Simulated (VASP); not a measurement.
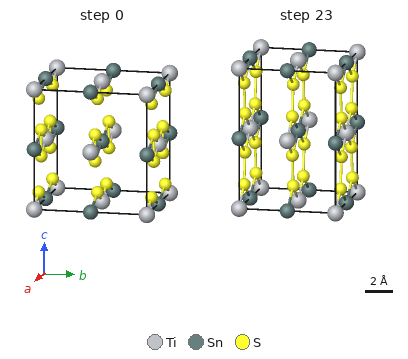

The structure of a crystal of TiSnS4 (a generated structure, set up in Fmmm) before (left) and after (right) a relaxation, at one scale.

The picture is a ball-and-stick view of the conventional cell (4 times the calculation's cell), seen slightly off an axis. Lengths and directions refer to the drawn axes.

The run lets cell and atoms move.

Theory: Kohn-Sham DFT of a periodic cell, PBE, VASP PAW PBE potentials, recommended in VASP 6.6.1.

Input file:
```
PREC = Normal
ENCUT = 520
EDIFF = 1E-4
ISMEAR = 0
SIGMA = 0.15
LREAL = False
LASPH = True
NELM = 60
ALGO = Fast
ISIF = 3
LWAVE = False
LCHARG = False
GGA = PE
IBRION = 2
NSW = 24
EDIFFG = -0.08
```

Command:
```bash
cat potpaw_PBE.64/Ti_sv/POTCAR potpaw_PBE.64/Sn_d/POTCAR potpaw_PBE.64/S/POTCAR > POTCAR
mpirun -np 1 vasp_std > vasp.out
```

Q: Summarise the run.

A: The relaxation stopped without meeting its thresholds, so the last structure isn't shown to be converged. The largest moves relative to the cell, 0.41 Å, are those of S atoms. Ti and Sn stay in place. The drawn cell changes as follows: a 8.035 → 7.714 Å (−4.0 %), b 8.855 → 7.570 Å (−14.5 %), c 9.416 → 11.004 Å (+16.9 %); the volume changes by −4.1 %. Some distances before and after: S–S 2.070 → 3.045 Å, S–Ti 1.893 → 2.343 Å, S–S 2.771 → 2.475 Å, S–Sn 2.643 → 2.575 Å. Bonds break, among them: S–S (2.07 → 3.04 Å). Bond angles that change, for instance: S–Sn–S 133.9° → 107.5°, Ti–S–Sn 123.8° → 103.2°, S–Ti–S 113.7° → 98.9°. The space group stays Fmmm (No. 69). After 23 geometry steps the energy has fallen by 1468 meV per atom. Largest force component: 7.9 eV/Å at the start, 0.079 eV/Å at the end. Pressure: 30.02 GPa at the start and −0.38 GPa at the end. At step 1 the optimiser overshot: the energy rose above the start, and later steps came back. It ran on 1 thread of Intel(R) Xeon(R) 6975P-C (Granite Rapids), with other jobs on the host.

Cost: the PBE cell relaxation behind this (6 atoms in its input) lasted 7.2 min of wall time on one MPI rank of Intel Xeon 6975P-C (Granite Rapids). The machine was shared with other jobs.
